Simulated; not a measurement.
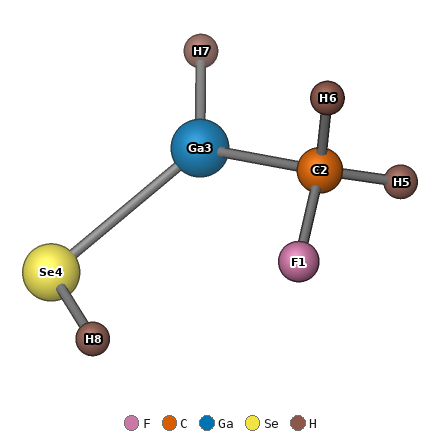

The system is CH₄FGaSe, SMILES F[CH2][GaH][SeH]; the picture shows the reference structure. 
- First axis: dihedral F1–C2–Ga3–Se4. Second axis: dihedral C2–Ga3–Se4–H8.
- Nothing is relaxed (all other coordinates rigid).
- Grid: 18 × 18 points.
- All energies are given in eV relative to the relaxed molecule at the same level.
- All numbers below come from RHF/def2-SVP.

Its coordinates:

```xyz
8

F    -0.9992   -0.9411   -1.0596
C    -0.8318    0.3806   -0.7248
Ga    0.6620    0.6106    0.5898
Se    1.8293   -1.2820    1.3044
H    -1.7754    0.7519   -0.3182
H    -0.6398    0.9432   -1.6414
H     1.0900    2.0035    1.1657
H     1.0464   -2.2056    0.4963
```

Range: dihedral F1–C2–Ga3–Se4 from −180 to 160°; dihedral C2–Ga3–Se4–H8 from −180 to 160°.

What landscape does the calculation give?

Answer. The lowest grid point is at dihedral F1–C2–Ga3–Se4 = 0°, dihedral C2–Ga3–Se4–H8 = 0°, 0.000 eV from the relaxed molecule at the same level. Higher local minima lie near dihedral F1–C2–Ga3–Se4 = 0°, dihedral C2–Ga3–Se4–H8 = −180° (0.031 eV above the lowest at that grid point); dihedral F1–C2–Ga3–Se4 = −180°, dihedral C2–Ga3–Se4–H8 = 0° (0.032 eV above the lowest at that grid point); dihedral F1–C2–Ga3–Se4 = −180°, dihedral C2–Ga3–Se4–H8 = −180° (0.032 eV above the lowest at that grid point). The highest grid point, dihedral F1–C2–Ga3–Se4 = 80°, dihedral C2–Ga3–Se4–H8 = 80°, lies 0.437 eV above the lowest. On the interpolated surface the easiest way out of the lowest well to the well at dihedral F1–C2–Ga3–Se4 = −180°, dihedral C2–Ga3–Se4–H8 = 0° passes a barrier of about 0.097 eV. Round the minimum the valley is somewhat tilted: raising dihedral F1–C2–Ga3–Se4 shifts the best value of dihedral C2–Ga3–Se4–H8 downwards (coupling k₁₂/√(k₁₁k₂₂) about 0.2).

```
dihedral C2–Ga3–Se4–H8 ↓, dihedral F1–C2–Ga3–Se4 →   −160   −120    −80    −40      0     40     80    120    160
                                               160  0.076  0.116  0.137  0.109  0.071  0.096  0.135  0.107  0.067
                                               120  0.277  0.332  0.349  0.327  0.305  0.315  0.351  0.320  0.265
                                                80  0.346  0.403  0.425  0.392  0.387  0.410  0.437  0.414  0.353
                                                40  0.160  0.203  0.222  0.174  0.162  0.207  0.239  0.221  0.172
                                                 0  0.038  0.079  0.095  0.044  0.000  0.044  0.095  0.079  0.038
                                               −40  0.172  0.220  0.239  0.207  0.162  0.174  0.221  0.202  0.160
                                               −80  0.353  0.414  0.437  0.410  0.387  0.392  0.425  0.403  0.346
                                              −120  0.265  0.320  0.351  0.315  0.306  0.327  0.349  0.332  0.277
                                              −160  0.068  0.107  0.135  0.096  0.072  0.109  0.137  0.116  0.077
```

The table holds every second grid line.

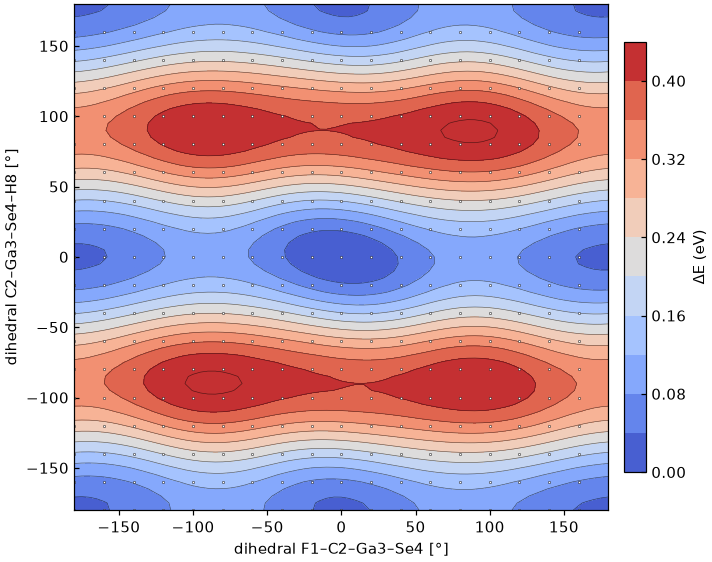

The picture shows filled contours, dots at the grid points. Between grid points the surface is interpolated.

Time for the 324 points that were run: 34 min on 1 thread of Arm Neoverse N1, on a shared host.
